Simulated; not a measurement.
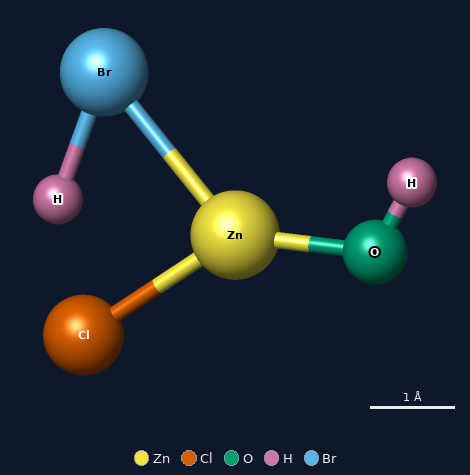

Figure 1. The starting structure (ball-and-stick view, seen at a tilt). Sticks mark near contacts.

# Molecular dynamics of ZnH2BrClO (part 1 of 3)

- system: ZnH2BrClO
- method: RKS PBE0-D4/def2-SVP

It belongs to a series of runs on one base structure; here: dynamics from the highest image of the converged band.

Input file
```yaml
crystal:
  periodic: [false, false, false]
  atoms:
    - { symbol: Zn, position_ang: [-0.272685, -0.22512, 0.091066] }
    - { symbol: Cl, position_ang: [0.132226, 0.21818, 2.295559] }
    - { symbol: O, position_ang: [0.541843, -0.290214, -1.493577] }
    - { symbol: H, position_ang: [-0.04712, -0.548264, -2.20957] }
    - { symbol: Br, position_ang: [-2.62587, -0.614566, 0.962385] }
    - { symbol: H, position_ang: [-1.454491, -0.179515, 2.033836] }
basis:
  gaussian: { orbitals: def2-SVP }
hamiltonian:
  xc: pbe0
  dispersion: d4
md:
  timestep: 0.5
  n_steps: 200
  ensemble: nve
  temperature: 300.0
  initial_velocities: maxwell_boltzmann
  seed: 8950
```

Machine: 2 threads of Arm Neoverse V2, 24 GiB of memory available, shared host.

Run as:
```bash
dft run input.yaml --threads 2 --pin off --max-ram 3072MiB --backend cpu --events-out ev --progress --plain --runs-dir out
```

The program's output
```
Engine: dft, aarch64-unknown-linux-gnu
Functional definition: PBE0
  parameter a = 0.25
  parameter kappa = 0.804
  parameter beta = 0.06672455060314922
  exchange = (1 - a)*pbe_x(kappa = kappa, mu = beta*pi^2/3) + a*exact_x
  correlation = pbe_c(beta = beta)
1067 factors; integrals over basis functions are off by at most 2.7e-4 eV
mean field evaluation 1: about -133021.9360 eV, gradient 5.9e1 eV
mean field evaluation 2: about -132982.8655 eV, gradient 1.4e2 eV
mean field evaluation 4: about -133027.9404 eV, gradient 9.7e0 eV
mean field evaluation 8: about -133028.1421 eV, gradient 8.7e-2 eV
mean field evaluation 16: about -133028.1421 eV, gradient 5.9e-5 eV
mean field -133028.14208497 eV, -4888.6940519093 hartree, gradient 5.9e-5 eV, S^2 0.000000; 0 other end points of the search recorded, 0 dependent functions left out
the calculation of the forces begins
reference -133028.14211731 eV, -4888.6940530980 hartree; 46, 46 occupied and 59, 59 virtual orbitals, 1067 factors
md step     0: t =     0.00 fs  T =   300.0 K  F+E_penalty+E_count = -133028.26714825 eV  E_kin = 0.155112 eV  conserved = -133028.11203625 eV  (27 SCF iters)
these checks for a lower state are left out or cut short: starts, cluster_reference, orbital_swaps, neighbouring_geometries, increment
1067 factors; integrals over basis functions are off by at most 2.7e-4 eV
mean field -133028.13956771 eV, -4888.6939594019 hartree, gradient 1.1e-5 eV, S^2 0.000000; 0 other end points of the search recorded, 0 dependent functions left out
the calculation of the forces begins
reference -133028.13960012 eV, -4888.6939605930 hartree; 46, 46 occupied and 59, 59 virtual orbitals, 1067 factors
md step     1: t =     0.50 fs  T =   295.3 K  F+E_penalty+E_count = -133028.26467162 eV  E_kin = 0.152698 eV  conserved = -133028.11197320 eV  (33 SCF iters)
[... from here on the SCF iterations and repeated set-up lines of each step are left out, up to the last step ...]
md step     2: t =     1.00 fs  T =   282.7 K  F+E_penalty+E_count = -133028.25796015 eV  E_kin = 0.146169 eV  conserved = -133028.11179124 eV  (33 SCF iters)
md step     3: t =     1.50 fs  T =   267.5 K  F+E_penalty+E_count = -133028.24988712 eV  E_kin = 0.138300 eV  conserved = -133028.11158672 eV  (33 SCF iters)
md step     4: t =     2.00 fs  T =   255.8 K  F+E_penalty+E_count = -133028.24370580 eV  E_kin = 0.132261 eV  conserved = -133028.11144449 eV  (33 SCF iters)
md step     5: t =     2.50 fs  T =   252.0 K  F+E_penalty+E_count = -133028.24169307 eV  E_kin = 0.130279 eV  conserved = -133028.11141443 eV  (25 SCF iters)
md step     6: t =     3.00 fs  T =   256.9 K  F+E_penalty+E_count = -133028.24433033 eV  E_kin = 0.132824 eV  conserved = -133028.11150623 eV  (26 SCF iters)
md step     7: t =     3.50 fs  T =   267.8 K  F+E_penalty+E_count = -133028.25014331 eV  E_kin = 0.138454 eV  conserved = -133028.11168922 eV  (33 SCF iters)
md step     8: t =     4.00 fs  T =   279.1 K  F+E_penalty+E_count = -133028.25621255 eV  E_kin = 0.144319 eV  conserved = -133028.11189365 eV  (33 SCF iters)
md step     9: t =     4.50 fs  T =   284.8 K  F+E_penalty+E_count = -133028.25930143 eV  E_kin = 0.147278 eV  conserved = -133028.11202385 eV  (33 SCF iters)
md step    10: t =     5.00 fs  T =   281.1 K  F+E_penalty+E_count = -133028.25735611 eV  E_kin = 0.145360 eV  conserved = -133028.11199643 eV  (33 SCF iters)
md step    11: t =     5.50 fs  T =   268.8 K  F+E_penalty+E_count = -133028.25076789 eV  E_kin = 0.138969 eV  conserved = -133028.11179873 eV  (33 SCF iters)
md step    12: t =     6.00 fs  T =   253.3 K  F+E_penalty+E_count = -133028.24251170 eV  E_kin = 0.130982 eV  conserved = -133028.11152944 eV  (33 SCF iters)
md step    13: t =     6.50 fs  T =   242.3 K  F+E_penalty+E_count = -133028.23661516 eV  E_kin = 0.125257 eV  conserved = -133028.11135861 eV  (33 SCF iters)
md step    14: t =     7.00 fs  T =   240.2 K  F+E_penalty+E_count = -133028.23561723 eV  E_kin = 0.124212 eV  conserved = -133028.11140522 eV  (33 SCF iters)
md step    15: t =     7.50 fs  T =   246.0 K  F+E_penalty+E_count = -133028.23882832 eV  E_kin = 0.127194 eV  conserved = -133028.11163417 eV  (33 SCF iters)
md step    16: t =     8.00 fs  T =   253.3 K  F+E_penalty+E_count = -133028.24283863 eV  E_kin = 0.130950 eV  conserved = -133028.11188837 eV  (28 SCF iters)
md step    17: t =     8.50 fs  T =   254.9 K  F+E_penalty+E_count = -133028.24383180 eV  E_kin = 0.131815 eV  conserved = -133028.11201661 eV  (33 SCF iters)
md step    18: t =     9.00 fs  T =   247.4 K  F+E_penalty+E_count = -133028.23986460 eV  E_kin = 0.127896 eV  conserved = -133028.11196888 eV  (33 SCF iters)
md step    19: t =     9.50 fs  T =   231.9 K  F+E_penalty+E_count = -133028.23168194 eV  E_kin = 0.119886 eV  conserved = -133028.11179551 eV  (33 SCF iters)
md step    20: t =    10.00 fs  T =   213.5 K  F+E_penalty+E_count = -133028.22199941 eV  E_kin = 0.110408 eV  conserved = -133028.11159092 eV  (33 SCF iters)
md step    21: t =    10.50 fs  T =   198.5 K  F+E_penalty+E_count = -133028.21405210 eV  E_kin = 0.102610 eV  conserved = -133028.11144186 eV  (25 SCF iters)
md step    22: t =    11.00 fs  T =   191.1 K  F+E_penalty+E_count = -133028.21021461 eV  E_kin = 0.098813 eV  conserved = -133028.11140160 eV  (25 SCF iters)
md step    23: t =    11.50 fs  T =   192.7 K  F+E_penalty+E_count = -133028.21113022 eV  E_kin = 0.099647 eV  conserved = -133028.11148367 eV  (25 SCF iters)
md step    24: t =    12.00 fs  T =   200.8 K  F+E_penalty+E_count = -133028.21548830 eV  E_kin = 0.103827 eV  conserved = -133028.11166123 eV  (33 SCF iters)
md step    25: t =    12.50 fs  T =   210.0 K  F+E_penalty+E_count = -133028.22046949 eV  E_kin = 0.108601 eV  conserved = -133028.11186851 eV  (33 SCF iters)
md step    26: t =    13.00 fs  T =   214.3 K  F+E_penalty+E_count = -133028.22281563 eV  E_kin = 0.110804 eV  conserved = -133028.11201180 eV  (33 SCF iters)
md step    27: t =    13.50 fs  T =   209.5 K  F+E_penalty+E_count = -133028.22030859 eV  E_kin = 0.108305 eV  conserved = -133028.11200325 eV  (33 SCF iters)
md step    28: t =    14.00 fs  T =   195.9 K  F+E_penalty+E_count = -133028.21309530 eV  E_kin = 0.101275 eV  conserved = -133028.11182038 eV  (33 SCF iters)
md step    29: t =    14.50 fs  T =   178.8 K  F+E_penalty+E_count = -133028.20397559 eV  E_kin = 0.092426 eV  conserved = -133028.11154997 eV  (33 SCF iters)
md step    30: t =    15.00 fs  T =   165.7 K  F+E_penalty+E_count = -133028.19703344 eV  E_kin = 0.085673 eV  conserved = -133028.11136028 eV  (33 SCF iters)
md step    31: t =    15.50 fs  T =   161.9 K  F+E_penalty+E_count = -133028.19511276 eV  E_kin = 0.083731 eV  conserved = -133028.11138212 eV  (25 SCF iters)
md step    32: t =    16.00 fs  T =   166.9 K  F+E_penalty+E_count = -133028.19789032 eV  E_kin = 0.086292 eV  conserved = -133028.11159816 eV  (33 SCF iters)
md step    33: t =    16.50 fs  T =   174.6 K  F+E_penalty+E_count = -133028.20212651 eV  E_kin = 0.090268 eV  conserved = -133028.11185845 eV  (33 SCF iters)
md step    34: t =    17.00 fs  T =   177.7 K  F+E_penalty+E_count = -133028.20387586 eV  E_kin = 0.091871 eV  conserved = -133028.11200457 eV  (29 SCF iters)
md step    35: t =    17.50 fs  T =   171.9 K  F+E_penalty+E_count = -133028.20087729 eV  E_kin = 0.088903 eV  conserved = -133028.11197384 eV  (33 SCF iters)
md step    36: t =    18.00 fs  T =   158.1 K  F+E_penalty+E_count = -133028.19356610 eV  E_kin = 0.081758 eV  conserved = -133028.11180821 eV  (33 SCF iters)
md step    37: t =    18.50 fs  T =   141.0 K  F+E_penalty+E_count = -133028.18449412 eV  E_kin = 0.072894 eV  conserved = -133028.11160052 eV  (33 SCF iters)
md step    38: t =    19.00 fs  T =   126.6 K  F+E_penalty+E_count = -133028.17691052 eV  E_kin = 0.065470 eV  conserved = -133028.11144096 eV  (25 SCF iters)
md step    39: t =    19.50 fs  T =   119.8 K  F+E_penalty+E_count = -133028.17333725 eV  E_kin = 0.061950 eV  conserved = -133028.11138724 eV  (25 SCF iters)
md step    40: t =    20.00 fs  T =   122.2 K  F+E_penalty+E_count = -133028.17462610 eV  E_kin = 0.063169 eV  conserved = -133028.11145751 eV  (25 SCF iters)
md step    41: t =    20.50 fs  T =   131.6 K  F+E_penalty+E_count = -133028.17966019 eV  E_kin = 0.068031 eV  conserved = -133028.11162908 eV  (25 SCF iters)
md step    42: t =    21.00 fs  T =   142.9 K  F+E_penalty+E_count = -133028.18573182 eV  E_kin = 0.073893 eV  conserved = -133028.11183925 eV  (33 SCF iters)
md step    43: t =    21.50 fs  T =   150.0 K  F+E_penalty+E_count = -133028.18956443 eV  E_kin = 0.077570 eV  conserved = -133028.11199486 eV  (33 SCF iters)
md step    44: t =    22.00 fs  T =   148.5 K  F+E_penalty+E_count = -133028.18878668 eV  E_kin = 0.076782 eV  conserved = -133028.11200423 eV  (33 SCF iters)
md step    45: t =    22.50 fs  T =   138.3 K  F+E_penalty+E_count = -133028.18332196 eV  E_kin = 0.071487 eV  conserved = -133028.11183509 eV  (33 SCF iters)
md step    46: t =    23.00 fs  T =   124.3 K  F+E_penalty+E_count = -133028.17581107 eV  E_kin = 0.064246 eV  conserved = -133028.11156548 eV  (33 SCF iters)
md step    47: t =    23.50 fs  T =   114.1 K  F+E_penalty+E_count = -133028.17036518 eV  E_kin = 0.059002 eV  conserved = -133028.11136305 eV  (25 SCF iters)
md step    48: t =    24.00 fs  T =   113.5 K  F+E_penalty+E_count = -133028.17003729 eV  E_kin = 0.058668 eV  conserved = -133028.11136939 eV  (25 SCF iters)
md step    49: t =    24.50 fs  T =   122.1 K  F+E_penalty+E_count = -133028.17473083 eV  E_kin = 0.063150 eV  conserved = -133028.11158038 eV  (25 SCF iters)
md step    50: t =    25.00 fs  T =   134.2 K  F+E_penalty+E_count = -133028.18125896 eV  E_kin = 0.069409 eV  conserved = -133028.11184967 eV  (33 SCF iters)
md step    51: t =    25.50 fs  T =   142.1 K  F+E_penalty+E_count = -133028.18550592 eV  E_kin = 0.073495 eV  conserved = -133028.11201136 eV  (33 SCF iters)
md step    52: t =    26.00 fs  T =   141.1 K  F+E_penalty+E_count = -133028.18493210 eV  E_kin = 0.072939 eV  conserved = -133028.11199282 eV  (33 SCF iters)
md step    53: t =    26.50 fs  T =   131.3 K  F+E_penalty+E_count = -133028.17974281 eV  E_kin = 0.067912 eV  conserved = -133028.11183115 eV  (33 SCF iters)
md step    54: t =    27.00 fs  T =   117.5 K  F+E_penalty+E_count = -133028.17239405 eV  E_kin = 0.060774 eV  conserved = -133028.11161970 eV  (28 SCF iters)
md step    55: t =    27.50 fs  T =   105.8 K  F+E_penalty+E_count = -133028.16616984 eV  E_kin = 0.054718 eV  conserved = -133028.11145203 eV  (25 SCF iters)
md step    56: t =    28.00 fs  T =   101.2 K  F+E_penalty+E_count = -133028.16370461 eV  E_kin = 0.052315 eV  conserved = -133028.11138993 eV  (25 SCF iters)
md step    57: t =    28.50 fs  T =   105.5 K  F+E_penalty+E_count = -133028.16597860 eV  E_kin = 0.054524 eV  conserved = -133028.11145431 eV  (24 SCF iters)
md step    58: t =    29.00 fs  T =   116.7 K  F+E_penalty+E_count = -133028.17197372 eV  E_kin = 0.060350 eV  conserved = -133028.11162392 eV  (26 SCF iters)
md step    59: t =    29.50 fs  T =   130.0 K  F+E_penalty+E_count = -133028.17902759 eV  E_kin = 0.067192 eV  conserved = -133028.11183604 eV  (26 SCF iters)
md step    60: t =    30.00 fs  T =   139.0 K  F+E_penalty+E_count = -133028.18385635 eV  E_kin = 0.071861 eV  conserved = -133028.11199579 eV  (33 SCF iters)
md step    61: t =    30.50 fs  T =   139.3 K  F+E_penalty+E_count = -133028.18405584 eV  E_kin = 0.072047 eV  conserved = -133028.11200838 eV  (33 SCF iters)
md step    62: t =    31.00 fs  T =   130.9 K  F+E_penalty+E_count = -133028.17953740 eV  E_kin = 0.067699 eV  conserved = -133028.11183849 eV  (31 SCF iters)
md step    63: t =    31.50 fs  T =   118.8 K  F+E_penalty+E_count = -133028.17299120 eV  E_kin = 0.061427 eV  conserved = -133028.11156376 eV  (25 SCF iters)
md step    64: t =    32.00 fs  T =   110.8 K  F+E_penalty+E_count = -133028.16863603 eV  E_kin = 0.057281 eV  conserved = -133028.11135524 eV  (25 SCF iters)
md step    65: t =    32.50 fs  T =   112.7 K  F+E_penalty+E_count = -133028.16963047 eV  E_kin = 0.058271 eV  conserved = -133028.11135983 eV  (24 SCF iters)
md step    66: t =    33.00 fs  T =   124.4 K  F+E_penalty+E_count = -133028.17590375 eV  E_kin = 0.064329 eV  conserved = -133028.11157478 eV  (25 SCF iters)
md step    67: t =    33.50 fs  T =   139.9 K  F+E_penalty+E_count = -133028.18419344 eV  E_kin = 0.072343 eV  conserved = -133028.11185058 eV  (25 SCF iters)
md step    68: t =    34.00 fs  T =   151.3 K  F+E_penalty+E_count = -133028.19025685 eV  E_kin = 0.078240 eV  conserved = -133028.11201708 eV  (33 SCF iters)
md step    69: t =    34.50 fs  T =   153.7 K  F+E_penalty+E_count = -133028.19144665 eV  E_kin = 0.079447 eV  conserved = -133028.11199986 eV  (33 SCF iters)
md step    70: t =    35.00 fs  T =   147.1 K  F+E_penalty+E_count = -133028.18791369 eV  E_kin = 0.076077 eV  conserved = -133028.11183703 eV  (34 SCF iters)
md step    71: t =    35.50 fs  T =   136.3 K  F+E_penalty+E_count = -133028.18210135 eV  E_kin = 0.070477 eV  conserved = -133028.11162412 eV  (25 SCF iters)
md step    72: t =    36.00 fs  T =   127.3 K  F+E_penalty+E_count = -133028.17729193 eV  E_kin = 0.065835 eV  conserved = -133028.11145694 eV  (25 SCF iters)
md step    73: t =    36.50 fs  T =   125.1 K  F+E_penalty+E_count = -133028.17610234 eV  E_kin = 0.064705 eV  conserved = -133028.11139707 eV  (24 SCF iters)
md step    74: t =    37.00 fs  T =   131.5 K  F+E_penalty+E_count = -133028.17947480 eV  E_kin = 0.068010 eV  conserved = -133028.11146491 eV  (24 SCF iters)
md step    75: t =    37.50 fs  T =   144.5 K  F+E_penalty+E_count = -133028.18634292 eV  E_kin = 0.074706 eV  conserved = -133028.11163740 eV  (28 SCF iters)
md step    76: t =    38.00 fs  T =   158.9 K  F+E_penalty+E_count = -133028.19401203 eV  E_kin = 0.082162 eV  conserved = -133028.11184970 eV  (25 SCF iters)
md step    77: t =    38.50 fs  T =   168.7 K  F+E_penalty+E_count = -133028.19921435 eV  E_kin = 0.087209 eV  conserved = -133028.11200525 eV  (33 SCF iters)
md step    78: t =    39.00 fs  T =   169.5 K  F+E_penalty+E_count = -133028.19963385 eV  E_kin = 0.087624 eV  conserved = -133028.11200953 eV  (33 SCF iters)
md step    79: t =    39.50 fs  T =   161.5 K  F+E_penalty+E_count = -133028.19533358 eV  E_kin = 0.083502 eV  conserved = -133028.11183109 eV  (32 SCF iters)
md step    80: t =    40.00 fs  T =   150.1 K  F+E_penalty+E_count = -133028.18915878 eV  E_kin = 0.077606 eV  conserved = -133028.11155267 eV  (25 SCF iters)
md step    81: t =    40.50 fs  T =   143.2 K  F+E_penalty+E_count = -133028.18540022 eV  E_kin = 0.074051 eV  conserved = -133028.11134905 eV  (25 SCF iters)
md step    82: t =    41.00 fs  T =   146.6 K  F+E_penalty+E_count = -133028.18715356 eV  E_kin = 0.075790 eV  conserved = -133028.11136361 eV  (25 SCF iters)
md step    83: t =    41.50 fs  T =   159.8 K  F+E_penalty+E_count = -133028.19419774 eV  E_kin = 0.082612 eV  conserved = -133028.11158620 eV  (25 SCF iters)
md step    84: t =    42.00 fs  T =   176.5 K  F+E_penalty+E_count = -133028.20314297 eV  E_kin = 0.091281 eV  conserved = -133028.11186237 eV  (25 SCF iters)
md step    85: t =    42.50 fs  T =   189.0 K  F+E_penalty+E_count = -133028.20971991 eV  E_kin = 0.097697 eV  conserved = -133028.11202333 eV  (33 SCF iters)
md step    86: t =    43.00 fs  T =   192.1 K  F+E_penalty+E_count = -133028.21134250 eV  E_kin = 0.099343 eV  conserved = -133028.11199962 eV  (33 SCF iters)
md step    87: t =    43.50 fs  T =   186.5 K  F+E_penalty+E_count = -133028.20824188 eV  E_kin = 0.096409 eV  conserved = -133028.11183335 eV  (25 SCF iters)
md step    88: t =    44.00 fs  T =   176.5 K  F+E_penalty+E_count = -133028.20290111 eV  E_kin = 0.091279 eV  conserved = -133028.11162165 eV  (25 SCF iters)
md step    89: t =    44.50 fs  T =   168.5 K  F+E_penalty+E_count = -133028.19858047 eV  E_kin = 0.087122 eV  conserved = -133028.11145833 eV  (25 SCF iters)
md step    90: t =    45.00 fs  T =   167.2 K  F+E_penalty+E_count = -133028.19783067 eV  E_kin = 0.086427 eV  conserved = -133028.11140361 eV  (25 SCF iters)
md step    91: t =    45.50 fs  T =   174.1 K  F+E_penalty+E_count = -133028.20151106 eV  E_kin = 0.090035 eV  conserved = -133028.11147567 eV  (26 SCF iters)
md step    92: t =    46.00 fs  T =   187.3 K  F+E_penalty+E_count = -133028.20848848 eV  E_kin = 0.096839 eV  conserved = -133028.11164996 eV  (25 SCF iters)
md step    93: t =    46.50 fs  T =   201.5 K  F+E_penalty+E_count = -133028.21604299 eV  E_kin = 0.104182 eV  conserved = -133028.11186069 eV  (27 SCF iters)
md step    94: t =    47.00 fs  T =   210.7 K  F+E_penalty+E_count = -133028.22093698 eV  E_kin = 0.108925 eV  conserved = -133028.11201160 eV  (33 SCF iters)
md step    95: t =    47.50 fs  T =   210.7 K  F+E_penalty+E_count = -133028.22093280 eV  E_kin = 0.108922 eV  conserved = -133028.11201032 eV  (33 SCF iters)
md step    96: t =    48.00 fs  T =   201.8 K  F+E_penalty+E_count = -133028.21618476 eV  E_kin = 0.104356 eV  conserved = -133028.11182844 eV  (28 SCF iters)
md step    97: t =    48.50 fs  T =   189.6 K  F+E_penalty+E_count = -133028.20959173 eV  E_kin = 0.098040 eV  conserved = -133028.11155154 eV  (25 SCF iters)
md step    98: t =    49.00 fs  T =   181.9 K  F+E_penalty+E_count = -133028.20542593 eV  E_kin = 0.094073 eV  conserved = -133028.11135263 eV  (25 SCF iters)
md step    99: t =    49.50 fs  T =   184.4 K  F+E_penalty+E_count = -133028.20671599 eV  E_kin = 0.095346 eV  conserved = -133028.11137029 eV  (26 SCF iters)
md step   100: t =    50.00 fs  T =   196.5 K  F+E_penalty+E_count = -133028.21319351 eV  E_kin = 0.101602 eV  conserved = -133028.11159111 eV  (26 SCF iters)
md step   101: t =    50.50 fs  T =   212.0 K  F+E_penalty+E_count = -133028.22149123 eV  E_kin = 0.109630 eV  conserved = -133028.11186159 eV  (26 SCF iters)
md step   102: t =    51.00 fs  T =   223.2 K  F+E_penalty+E_count = -133028.22741857 eV  E_kin = 0.115401 eV  conserved = -133028.11201715 eV  (26 SCF iters)
md step   103: t =    51.50 fs  T =   225.3 K  F+E_penalty+E_count = -133028.22846536 eV  E_kin = 0.116474 eV  conserved = -133028.11199131 eV  (33 SCF iters)
md step   104: t =    52.00 fs  T =   218.7 K  F+E_penalty+E_count = -133028.22488936 eV  E_kin = 0.113063 eV  conserved = -133028.11182681 eV  (26 SCF iters)
md step   105: t =    52.50 fs  T =   208.0 K  F+E_penalty+E_count = -133028.21914368 eV  E_kin = 0.107525 eV  conserved = -133028.11161880 eV  (25 SCF iters)
md step   106: t =    53.00 fs  T =   199.2 K  F+E_penalty+E_count = -133028.21442827 eV  E_kin = 0.102969 eV  conserved = -133028.11145908 eV  (25 SCF iters)
```

Cost: the PBE0-D4/def2-SVP dynamics run behind this (6 atoms in its input) took 9.4 min (wall time) on 2 threads of Arm Neoverse V2. The machine was shared, and the program was a development build.
